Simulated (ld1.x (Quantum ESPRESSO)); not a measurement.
**Bk: pseudopotential generation (part 2 of 2)**

Continued. System: berkelium (Bk, Z = 97), core [Rn], reference valence 5f9 6d0 7s0 7p0 (an ion of charge +2), valence charge 11. Method: TM potential, PBE, scalar-relativistic, made with ld1.x (Quantum ESPRESSO) 7.5.

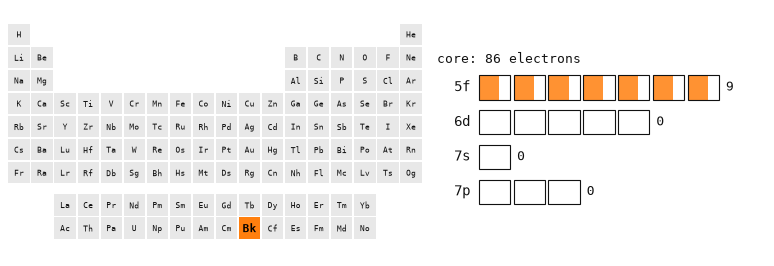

Left, the place of berkelium in the periodic table; right, the valence shells of the reference configuration: a box for each of the 2l + 1 orbitals, shaded by the share of the shell that is filled, with the electron count at the right.

**Output of the test run (extracts), continued**
```
     ---------------------- Testing the pseudopotential ----------------------

     Bk
     scalar relativistic calculation

     atomic number is 97.00   valence charge is 11.00
     dft =PBE   lsd =0 sic =0 latt =0  beta=0.20 tr2=1.0E-14
     mesh =1295 r(mesh) =  99.51307 xmin = -7.00 dx = 0.01250

     n l     nl             e AE (Ry)        e PS (Ry)    De AE-PS (Ry)
     4 3     5F   1( 7.00)       -3.49544       -3.76853        0.27308  !
     3 2     6D   1( 0.00)       -2.53962       -2.53962        0.00000
     1 0     7S   1( 0.00)       -2.41859       -2.41859        0.00000
     2 1     7P   1( 0.00)       -1.80884       -1.94714        0.13829  !

     eps = 9.7E-15  iter =  8

     Etot =  -64148.803012 Ry,  -32074.401506 Ha, -872788.927994 eV
     Etotps =  -102.756404 Ry,     -51.378202 Ha,   -1398.072093 eV
     dEtot_ae =       4.719660 Ry
     dEtot_ps =       4.954434 Ry,   Delta E=      -0.234774 Ry

     Ekin =     125.937151 Ry,      62.968576 Ha,    1713.462231 eV
     Encl =    -216.043193 Ry,    -108.021597 Ha,   -2939.417387 eV
     Ehrt =      40.448839 Ry,      20.224420 Ha,     550.334493 eV
     Ecxc =     -53.099201 Ry,     -26.549600 Ha,    -722.451430 eV
     (Ecc =     -36.716955 Ry,     -18.358478 Ha,    -499.559626 eV)

     ---------------------- End of pseudopotential test ----------------------

     ---------------------- Testing the pseudopotential ----------------------

     Bk
     scalar relativistic calculation

     atomic number is 97.00   valence charge is 11.00
     dft =PBE   lsd =0 sic =0 latt =0  beta=0.20 tr2=1.0E-14
     mesh =1295 r(mesh) =  99.51307 xmin = -7.00 dx = 0.01250

     n l     nl             e AE (Ry)        e PS (Ry)    De AE-PS (Ry)
     4 3     5F   1( 8.00)       -1.13336       -1.22415        0.09078  !
     3 2     6D   1( 0.00)       -0.63378       -0.63378        0.00000
     1 0     7S   1( 2.00)       -0.78274       -0.77989       -0.00285
     2 1     7P   1( 0.00)       -0.43193       -0.42743       -0.00451

     eps = 6.6E-15  iter = 10

     Etot =  -64154.211601 Ry,  -32077.105801 Ha, -872862.515594 eV
     Etotps =  -108.359192 Ry,     -54.179596 Ha,   -1474.301908 eV
     dEtot_ae =      -0.688929 Ry
     dEtot_ps =      -0.648354 Ry,   Delta E=      -0.040575 Ry

     Ekin =     134.724948 Ry,      67.362474 Ha,    1833.026296 eV
     Encl =    -249.846483 Ry,    -124.923242 Ha,   -3399.334579 eV
     Ehrt =      61.374678 Ry,      30.687339 Ha,     835.045030 eV
     Ecxc =     -55.687571 Ry,     -27.843785 Ha,    -757.667996 eV
     (Ecc =     -36.716955 Ry,     -18.358478 Ha,    -499.559626 eV)
     Epseu=       1.075237 Ry,       0.537618 Ha,      14.629341 eV

     ---------------------- End of pseudopotential test ----------------------

     ---------------------- Testing the pseudopotential ----------------------

     Bk
     scalar relativistic calculation

     atomic number is 97.00   valence charge is 11.00
     dft =PBE   lsd =0 sic =0 latt =0  beta=0.20 tr2=1.0E-14
     mesh =1295 r(mesh) =  99.51307 xmin = -7.00 dx = 0.01250

     n l     nl             e AE (Ry)        e PS (Ry)    De AE-PS (Ry)
     4 3     5F   1(10.00)       -0.41585       -0.37668       -0.03916  !
     3 2     6D   1( 0.00)       -0.35213       -0.34655       -0.00557  !
     1 0     7S   1( 0.00)       -0.58284       -0.58284        0.00000
     2 1     7P   1( 0.00)       -0.31566       -0.31566        0.00000

     eps = 1.8E-15  iter = 17

     Etot =  -64154.362418 Ry,  -32077.181209 Ha, -872864.567563 eV
     Etotps =  -108.520156 Ry,     -54.260078 Ha,   -1476.491935 eV
     dEtot_ae =      -0.839746 Ry
     dEtot_ps =      -0.809318 Ry,   Delta E=      -0.030428 Ry

     Ekin =     145.677014 Ry,      72.838507 Ha,    1982.036746 eV
     Encl =    -266.089844 Ry,    -133.044922 Ha,   -3620.336765 eV
     Ehrt =      69.250262 Ry,      34.625131 Ha,     942.197807 eV
     Ecxc =     -57.357587 Ry,     -28.678793 Ha,    -780.389723 eV
     (Ecc =     -36.716955 Ry,     -18.358478 Ha,    -499.559626 eV)

     ---------------------- End of pseudopotential test ----------------------

     ---------------------- Testing the pseudopotential ----------------------

     Bk
     scalar relativistic calculation

     atomic number is 97.00   valence charge is 11.00
     dft =PBE   lsd =0 sic =0 latt =0  beta=0.20 tr2=1.0E-14
     mesh =1295 r(mesh) =  99.51307 xmin = -7.00 dx = 0.01250

     n l     nl             e AE (Ry)        e PS (Ry)    De AE-PS (Ry)
     4 3     5F   1( 9.00)       -0.49172       -0.00000       -0.49172  !
     3 2     6D   1( 0.00)       -0.26280       -0.26280        0.00000
     1 0     7S   1( 1.50)       -0.47769       -1.76343        1.28574  !
     2 1     7P   1( 0.00)       -0.21254       -0.21254        0.00000

     eps = 8.8E-15  iter = 79

     Etot =  -64154.706354 Ry,  -32077.353177 Ha, -872869.247048 eV
     Etotps =   -60.004233 Ry,     -30.002117 Ha,    -816.399187 eV
     dEtot_ae =      -1.183682 Ry
     dEtot_ps =      47.706604 Ry,   Delta E=     -48.890286 Ry

     Ekin =      48.322970 Ry,      24.161485 Ha,     657.467498 eV
     Encl =     -86.657251 Ry,     -43.328625 Ha,   -1179.031962 eV
     Ehrt =      21.686057 Ry,      10.843029 Ha,     295.053843 eV
     Ecxc =     -43.356010 Ry,     -21.678005 Ha,    -589.888566 eV
     (Ecc =     -36.716955 Ry,     -18.358478 Ha,    -499.559626 eV)

     ---------------------- End of pseudopotential test ----------------------
```

**Results in brief**

- outcome: generated, with a ghost state
- cutoffs needed: 200 Ry and 230 Ry (the cutoffs, on a coarse ladder, from which the occupation-weighted sum of valence levels, in a spherical-Bessel basis at the reference potential, stays within 10 and 1 mRy of its value at 400 Ry); ghost states and empty shells don't enter this sum
- ghost test: ghost states below the valence levels: s at -643.7 eV, p at -372.3 eV, s at -177.8 eV, d at -88.4 eV, p at -53.0 eV (spherical-Bessel basis up to 400 Ry, 20 bohr box)
- configuration tests: 2 of 7 tests not solved
- largest excitation error among the tests solved: -3194 meV (all-electron minus pseudo) for 5f7 6d0 7s0 7p0
- range over which the phases arctan(r u′/u) at the test radius agree within 0.05 rad (a looser test near the poles than one of phase shifts): s: up to about 0.0 Ry; p: between about -2.5 and -0.2 Ry; d: up to about 0.8 Ry; f: over the whole range computed
- hardware: 1 CPU thread, shared host
- wall time: 3.3 s

**Notes**

The potential has a bound ghost state, so it can't be used as it stands. An excitation error of 3194 meV in its own tests makes this a poorly transferable potential. The scattering phases part by more than π/2 and stay apart in s from about 0.7 Ry: a level there is either far displaced or one that only the pseudo-atom has.
